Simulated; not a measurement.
**Band gap of HfS2 (1T monolayer) from density functionals to GW**

What gap does each level of theory give for HfS2 (1T monolayer), and in what time?

Main program and level: unnamed code; density functionals, hybrids and G0W0, plane waves, PAW.

### Step 1. Set-up

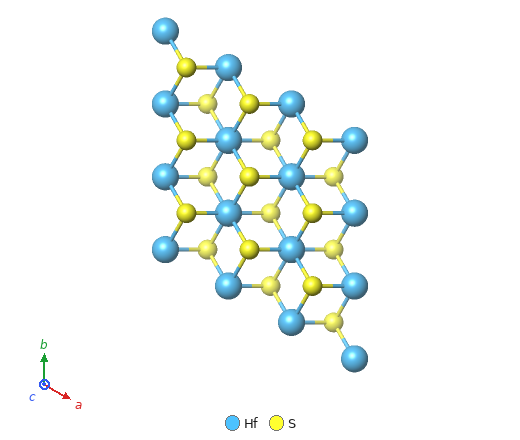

The starting structure, seen from above (hafnium blue, sulfur yellow). 3×3×1 cells are drawn. Some periodic images of atoms are drawn too.

The cell holds 3 atoms: 1 Hf and 2 S. Its edges and angles: a = 3.622 Å, b = 3.622 Å, c = 29.000 Å, α = 90.0°, β = 90.0°, γ = 120.0°. Vacuum lies along c.

The structure was relaxed with PBE-D3(BJ). At the settings of the band run the largest force is still 0.07 eV/Å. The runs that relaxed it are not among those shown. Spin-orbit coupling is left out unless a step names it. The Coulomb interaction is cut off across the vacuum.

The logs state that the PAW files were generated under PBE.

### Step 2. PBE on the 6×6×1 mesh

Levels along a band path and on the mesh show where this functional puts the band edges.

This step: DFT, PBE, plane waves, PAW; PAW set soft_1.

The input, input.yaml:

```yaml
crystal:
  lattice:
    - [3.6221838344, 0.0, 0.0]
    - [-1.8110919172, 3.1369032178, 0.0]
    - [0.0, 0.0, 29.0]
  atoms:
    - { symbol: Hf, position: [0.0, 0.0, 0.5] }
    - { symbol: S, position: [0.3333333333, 0.6666666667, 0.5501038486] }
    - { symbol: S, position: [0.6666666667, 0.3333333333, 0.4498961514] }
  periodic: [true, true, false]
kpoints:
  mp_grid: { grid: [6, 6, 1] }
  band_path:
    path:
      - [0, 0, 0]
      - [0.5, 0, 0]
      - [0.3333333333333, 0.3333333333333, 0]
      - [0, 0, 0]
    npoints: 10
hamiltonian:
  xc: pbe
  pseudopotentials: { kind: paw, paw: { folder: soft_1 } }
scf:
  occupations: { method: fermi_dirac, width: 0.02 }
  n_extra_bands: 5
output:
  eigenvalues: true
  forces: true
  stress: true
  write_density: true
  write_potential: true
  elf: true
  volumetric_format: npy
```

Command:

```bash
$ dft run input.yaml --threads 3 --pin off --max-ram 92160MiB --backend cuda --events-out ev --progress --plain --runs-dir out --devices 1 --max-vram 13GiB
```

Numbers of over 12 decimals in the logs are rounded to 6 here.

Output:

```text
scf.n_extra_bands = 5 over 19 filled bands (N_el = 38.0): the run solves 24 bands
GPUs: using 1 of 1 available (devices: 1).
Engine: dft, x86_64-unknown-linux-gnu
Pseudopotentials: kind: paw
Pseudopotential: Hf, paw, valence charge 26, recommended cutoff 420 eV (normal), soft_1/Hf.paw
Pseudopotential: S, paw, valence charge 6, recommended cutoff 420 eV (normal), soft_1/S.paw
Functional definition: PBE
  parameter kappa = 0.804
  parameter beta = 0.066725
  exchange = pbe_x(kappa = kappa, mu = beta*pi^2/3)
  correlation = pbe_c(beta = beta)
device memory: the entry about to start is reckoned to put 3.7 GiB on a device that reports 59.2 GiB free (of which the cap on the GPU budget leaves the run 13.0 GiB)
GPU FFT provider: cuFFT
GPU libraries: cuBLAS 13.8.2, cuFFT 12.4.0, cuSOLVER 12.3.4
Crystal: 3 atoms, lattice volume = 329.511 Å³
Basis set: ecut = 420 eV, 6337 PW (Γ), exchange–correlation on 50×50×400 points (8 copies of the dense FFT grid, shifted against one another)
Bands: 24, of which v1, the nominal top of the filled ones, is band 19 counted from 1 (18 counted from 0)
Symmetry: 12 space group operations
Space group: P-3m1 (ITA 164), of the structure as read, at distance tolerance 6.9e-5 Å
k-points: 7 of 36
Non-local potential: Hf, projectors of the file, l = 0: 3, l = 1: 2, l = 2: 2, l = 3: 3
Non-local potential: S, projectors of the file, l = 0: 2, l = 1: 2, l = 2: 1
PAW form: soft (Blöchl's): semilocal exchange-correlation on the pseudo side does not see the compensation charge
PAW one-centre angular grid: Hf, 590 points (default); XC on 64 Gauss nodes
PAW one-centre angular grid: S, 110 points (default); XC on 64 Gauss nodes
Initial density: superposition of atomic densities (neutral atoms: chi_scale 0, normalization atom)
Initial wavefunctions: pseudopotential atomic-orbital guess
GPU buffer pool allocated for 125000 grid points (all kernels)
GPU transforms: local potential and band sums: pruned to the plane-wave sphere, on 25×25×200
Functional: x = pbe(κ = 0.804, μ = 0.219515), c = pbe(β = 0.066725)
SCF iter   1: F=—  HF=-17531.936076 eV  |F-HF|=—  |Δ(HF+E_count)|=         —  Δρ=2.41e-2  dr2=3.10e0  ethr=3.10e-3  ⟨swp⟩=16.3  Hψ=1419  notcnv=0
preconditioner: auto → none  [insulator: Δε(μ)=2.184 eV  Ē_g=12.021 eV  σ=0.020 eV  W_gap=1.00  n_scr=16 (ndim 8)  ℏωp=11.2 eV  f_vac=0.769  D(μ)=0.00/eV (n_scr^D=0)  ε∞_Penn≈1.9]
SCF iter   2: F=—  HF=-17531.267110 eV  |F-HF|=—  |Δ(HF+E_count)|=   6.69e-1  Δρ=1.32e-2  dr2=1.15e0  ethr=3.10e-3  ⟨swp⟩=4.1  Hψ=451  notcnv=0  defer=7
SCF iter   3: F=—  HF=-17531.071215 eV  |F-HF|=—  |Δ(HF+E_count)|=   1.96e-1  Δρ=6.42e-3  dr2=2.53e-1  ethr=3.03e-3  ⟨swp⟩=4.4  Hψ=409  notcnv=0  defer=7
SCF iter   4: F=—  HF=-17531.030913 eV  |F-HF|=—  |Δ(HF+E_count)|=   4.03e-2  Δρ=3.17e-3  dr2=2.59e-2  ethr=6.67e-4  ⟨swp⟩=3.6  Hψ=348  notcnv=0  defer=7
SCF iter   5: F=—  HF=-17531.032700 eV  |F-HF|=—  |Δ(HF+E_count)|=   1.79e-3  Δρ=8.24e-4  dr2=1.25e-3  ethr=6.81e-5  ⟨swp⟩=3.6  Hψ=386  notcnv=0  defer=7
SCF iter   6: F=—  HF=-17531.032105 eV  |F-HF|=—  |Δ(HF+E_count)|=   5.95e-4  Δρ=1.99e-4  dr2=1.87e-4  ethr=3.29e-6  ⟨swp⟩=2.7  Hψ=345  notcnv=0  defer=7
SCF iter   7: F=—  HF=-17531.032030 eV  |F-HF|=—  |Δ(HF+E_count)|=   7.53e-5  Δρ=5.03e-5  dr2=3.86e-6  ethr=4.91e-7  ⟨swp⟩=3.6  Hψ=392  notcnv=0  defer=7
SCF iter   8: F=—  HF=-17531.032270 eV  |F-HF|=—  |Δ(HF+E_count)|=   2.40e-4  Δρ=1.16e-5  dr2=2.52e-7  ethr=1.02e-8  ⟨swp⟩=4.0  Hψ=407  notcnv=0  defer=6
SCF iter   9: F=-17531.032270 eV  HF=-17531.032270 eV  |F-HF|=5.56e-8  |Δ(HF+E_count)|=   1.61e-7  Δρ=3.32e-6  dr2=6.80e-8  ethr=2.63e-10  ⟨swp⟩=26.4  Hψ=2232  notcnv=0
SCF 1 converged in 9 iterations: F = -17531.032270 eV  dr2 = 6.80e-8
[...]
device memory: the entry about to start is reckoned to put 2.4 GiB on a device that reports 59.5 GiB free (of which the cap on the GPU budget leaves the run 13.0 GiB)
NSCF: frozen V_eff on 31 k-points, pencils in batches of 32, up to order 108
WARN: The input density's exchange-correlation potential varies sharply where the density is thin. Do not read a vacuum level from v_tot or v_xc, or from such a field of the output density. On a cell that repeats whose density bears no net charge and no dipole along the vacuum's axis use v_es (v_loc + v_h of the components); under efield.dipole_correction with no amplitude use v_es + v_field, which holds any external [...]
SCF converged after 9 iterations
Free energy (F): -17531.032270 eV
Harris-Foulkes:  -17531.032270 eV  (|F-HF|=5.56e-8)
Internal energy: -17531.032270 eV  (E = F + TS)
E sigma→0 (E₀):  -17531.032270 eV
Fermi energy:    -5.735964 eV
--- Per-component energies (eV) ---
  E_band       = -790.045574
  E_kinetic    = 615.965949
  E_local      = -78380.825443  (includes V_loc(G=0)·N_el)
  E_nonlocal   = 130.051867
  E_hartree    = 38671.464379
  E_xc         = -443.790535
  E_vxc        = -419.383478  (∫ρ·V_xc dr)
  E_paw        = -8914.805797  (= ΣΔE_a)
  E_vpaw       = -78.827410  (= ΣTr[D̂ρ^β])
  E_aug_tail   = 0.000081  (compensation charges beyond the density's cutoff)
  E_ewald      = 30790.907228
  E_smearing   = -0.000000  (= −TS)
  E_closure    = 0.000000  (closes the sum)
  Σ components = -17531.032270   (vs F -17531.032270, Δ=0.00e0)
--- Forces (eV/Å), atoms counted from 1 ---
  atom   1  Hf     0.00000000     0.00000000     0.00000000
  atom   2  S     -0.00000000    -0.00000000     0.07279974
  atom   3  S      0.00000000     0.00000000    -0.07279974
  max |Σ_I F_I| component: 1.39e-17 eV/Å
--- 2D stress c σ (N/m, compression-positive) ---
        1.066922       0.000000       0.000000
        0.000000       1.066922       0.000000
        0.000000       0.000000       0.000000
  P = ½ c Tr σ = 1.0669 N/m
--- Band table (eV; the first three rows and the last of 7) ---
  k-point 0: bands = [... 15 lower, -8.9665, -7.2547, -6.3413, -6.3413, -4.2906, -4.2906, -3.5761, -1.0336, ... 1 higher]
  k-point 1: bands = [... 15 lower, -8.8204, -7.8624, -6.9288, -6.8540, -4.4289, -3.5147, -3.0521, -1.4608, ... 1 higher]
  k-point 2: bands = [... 15 lower, -8.8884, -8.7047, -7.3857, -7.2490, -4.9390, -2.6012, -2.3728, -0.6273, ... 1 higher]
  k-point 6: bands = [... 15 lower, -9.7984, -8.2331, -8.2331, -8.1521, -3.5359, -2.7288, -2.7288, -0.4102, ... 1 higher]
```

It took 4.2 s on 1 × NVIDIA H100 80GB HBM3 (shared by 6 runs) with 3 threads of AMD EPYC 7R13 (Zen 3), shared host; peak memory 1 GiB; 5.5 s of CPU time.

Reading the cycles: dr2 is the Hartree energy of the density residual (eV), the measure of convergence; HF is the Harris–Foulkes estimate of the energy, which meets the free energy F at convergence.

Numbers from this step:

- filled bands: 19
- gap: 1.219 eV
- valence top at: Γ
- conduction bottom at: M
- least direct gap: 2.051 eV
- cell height: 29.00 Å
- thickness between outer atoms: 2.906 Å
- ionisation potential (top face): 6.341 eV
- electron affinity (top face): 5.122 eV

Over mesh and path the gap is 1.219 eV, from k = Γ to k = (0.500, 0.000, 0.000). The least direct gap found is 2.051 eV, at k = Γ. The program's warnings for this run: xc potential rough in thin density.

### Step 3. PBE+SOC on the 6×6×1 mesh

This run has two-component orbitals with spin-orbit coupling.

This step: DFT, PBE with spin-orbit coupling, plane waves, PAW; PAW set soft_1.

The input, input.yaml:

```yaml
crystal:
  lattice:
    - [3.6221838344, 0.0, 0.0]
    - [-1.8110919172, 3.1369032178, 0.0]
    - [0.0, 0.0, 29.0]
  atoms:
    - { symbol: Hf, position: [0.0, 0.0, 0.5] }
    - { symbol: S, position: [0.3333333333, 0.6666666667, 0.5501038486] }
    - { symbol: S, position: [0.6666666667, 0.3333333333, 0.4498961514] }
  periodic: [true, true, false]
kpoints:
  mp_grid: { grid: [6, 6, 1] }
  band_path:
    path: [[0.0, 0.0, 0.0], [0.5, 0.0, 0.0], [0.3333333333, 0.3333333333, 0.0]]
    npoints: 1
hamiltonian:
  xc: pbe
  pseudopotentials: { kind: paw_fr, paw: { folder: soft_1 } }
scf:
  occupations: { method: fermi_dirac, width: 0.02 }
  n_extra_bands: 10
magnetization:
  noncollinear: true
  spin_orbit: true
output:
  eigenvalues: true
  forces: true
  stress: true
```

Output:

```text
[...]
GPUs: using 1 of 1 available (devices: 1).
[...]
non-collinear run that drives no moment, with spin-orbit: no starting moment large enough to seed its density (crystal.atoms[].spin), no starting occupations that ask for one, no magnetisation constraint and no magnetic field, so the semilocal B_xc is pinned to zero
[...]
GPU FFT provider: cuFFT
GPU libraries: cuBLAS 13.8.2, cuFFT 12.4.0, cuSOLVER 12.3.4
Crystal: 3 atoms, lattice volume = 329.511 Å³
Basis set: ecut = 420 eV, 6337 PW (Γ), exchange–correlation on 50×50×400 points (8 copies of the dense FFT grid, shifted against one another)
Bands: 48, of which v1, the nominal top of the filled ones, is band 38 counted from 1 (37 counted from 0)
Symmetry: 12 space group operations + 12 with time reversal
[...]
k-points: 7 of 36
[...]
Fermi energy:    -5.706083 eV
[...]
--- Forces (eV/Å), atoms counted from 1 ---
  atom   1  Hf     0.00000000     0.00000000     0.00000000
  atom   2  S     -0.00000000    -0.00000000     0.06020998
  atom   3  S     -0.00000000     0.00000000    -0.06020998
  max |Σ_I F_I| component: 9.25e-18 eV/Å
--- 2D stress c σ (N/m, compression-positive) ---
        0.971693       0.000000       0.000000
        0.000000       0.971693       0.000000
        0.000000       0.000000       0.000000
  P = ½ c Tr σ = 0.9717 N/m
--- Band table (eV; the first three rows and the last of 7) ---
  k-point 0: bands = [... 34 lower, -6.4074, -6.4074, -6.2736, -6.2736, -4.3132, -4.3132, -4.2797, -4.2797, ... 6 higher]
  k-point 1: bands = [... 34 lower, -6.9618, -6.9618, -6.8172, -6.8172, -4.4268, -4.4268, -3.5294, -3.5294, ... 6 higher]
  k-point 2: bands = [... 34 lower, -7.4213, -7.4213, -7.2123, -7.2123, -4.9327, -4.9327, -2.6402, -2.6402, ... 6 higher]
  k-point 6: bands = [... 34 lower, -8.2245, -8.2245, -8.1211, -8.1211, -3.5411, -3.5411, -2.8359, -2.8359, ... 6 higher]
[key lines of the parts left out:]
SCF converged after 8 iterations
Magnetization: |M| = 0.0000 μB,  M = (+0.0000, +0.0000, +0.0000) μB
Free energy (F): -17549.686931 eV
```

Elapsed: 6.6 s, on 1 × NVIDIA H100 80GB HBM3 (shared by 6 runs) with 3 threads; peak memory 1.1 GiB.

This step gave:

```yaml
gap: 1.157 eV
valence_top_at: Γ
conduction_bottom_at: M
least_direct_gap: 1.960 eV
cell_height: 29.00 Å
thickness_between_outer_atoms: 2.906 Å
ionisation_potential_top_face: 6.274 eV
electron_affinity_top_face: 5.117 eV
```

Over mesh and listed points the gap is 1.157 eV, from k = Γ to k = (0.500, 0.000, 0.000). The least direct gap found is 1.960 eV, at k = Γ. PBE+SOC against PBE: 1.157 − 1.219 = −0.062 eV, with the same mesh, set of files (read in its fully relativistic form for the spin-orbit run) and cutoff, and both edges at the same k points. The spin-orbit run sees mesh and listed points alone, so its gap is an upper bound: the coupling can move an edge off these points, and the change over the zone, its sign included where it is small, is not known.

### Step 4. HSE06 on the 6×6×1 mesh

HSE06 mixes in a quarter of exact exchange at short range.

This step: DFT, HSE06, plane waves, PAW; PAW set soft_1.

input.yaml, the sections that differ from step 3:

```yaml
hamiltonian:
  xc: hse06
  pseudopotentials: { kind: paw, paw: { folder: soft_1 } }
scf:
  occupations: { method: fixed }
  n_extra_bands: 5
output:
  eigenvalues: true
  write_density: true
  write_potential: true
  elf: true
  volumetric_format: npy
# crystal, kpoints: as in step 3
# magnetization: removed
```

Output:

```text
[...]
GPUs: using 1 of 1 available (devices: 1).
[...]
davidson cushion auto → on  (no smearing: the cushion is to keep the highest requested band from converging to the state above it; pin scf.eigensolver.cushion to override)
[...]
GPU FFT provider: cuFFT
GPU libraries: cuBLAS 13.8.2, cuFFT 12.4.0, cuSOLVER 12.3.4
Crystal: 3 atoms, lattice volume = 329.511 Å³
Basis set: ecut = 420 eV, 6337 PW (Γ)
[...]
k-point 0: bands = [... 15 lower, -9.8891, -7.9742, -6.9918, -6.9918, -3.9781, -3.9781, -3.1787, -0.7670, ... 1 higher]
  k-point 1: bands = [... 15 lower, -9.7381, -8.6123, -7.6014, -7.5516, -4.1522, -3.1493, -2.6439, -1.1203, ... 1 higher]
  k-point 2: bands = [... 15 lower, -9.7834, -9.6135, -8.1499, -7.9926, -4.7208, -2.1166, -1.8914, -0.2424, ... 1 higher]
  k-point 6: bands = [... 15 lower, -10.8090, -9.0865, -9.0865, -9.0388, -3.1489, -2.2859, -2.2859, 0.0231, ... 1 higher]
  the weakly bound empty levels are not read free of the cell's end (exact_exchange)
[key lines of the parts left out:]
Free energy (F): -17532.677794 eV
Fermi energy:    -6.991769 eV
```

Wall time 20 s (1 × NVIDIA H100 80GB HBM3 (shared by 6 runs) with 3 threads); peak memory 1.2 GiB; 23 s of CPU time.

This step gave:

```yaml
gap: 2.057 eV
valence_top_at: Γ
conduction_bottom_at: M
least_direct_gap: 3.014 eV
ionisation_potential_top_face: 6.992 eV
electron_affinity_top_face: 4.934 eV
exact_exchange_fraction: 0.25
```

Over mesh and listed points the gap is 2.057 eV, from k = Γ to k = (0.500, 0.000, 0.000). The least direct gap found is 3.014 eV, at k = Γ. HSE06 against PBE: 2.057 − 1.219 = +0.838 eV, with the same mesh, files and cutoff, and both edges at the same k points. The program's warnings for this run: xc potential rough in thin density.

[end of part 1 of 2]

[Paths, hosts, dates, memory and timing lines, banners, echoed tables and standing remarks are left out of the program output.]

[Logs are printed without paths, hosts, clocks, repeated set-up lines and the standing remarks that a program may print on its own settings, such as how far it seeks lower states.]

[Runs of the session that timed out or met a known fault of the program may be left out.]

[Cells called generated may have been cut or substituted from an entry of the Crystallography Open Database or the Materials Project.]

[Hosts, paths, dates, database ids (printed as entryN), source tags and the programs' standing remarks are cut or masked in the printed files.]
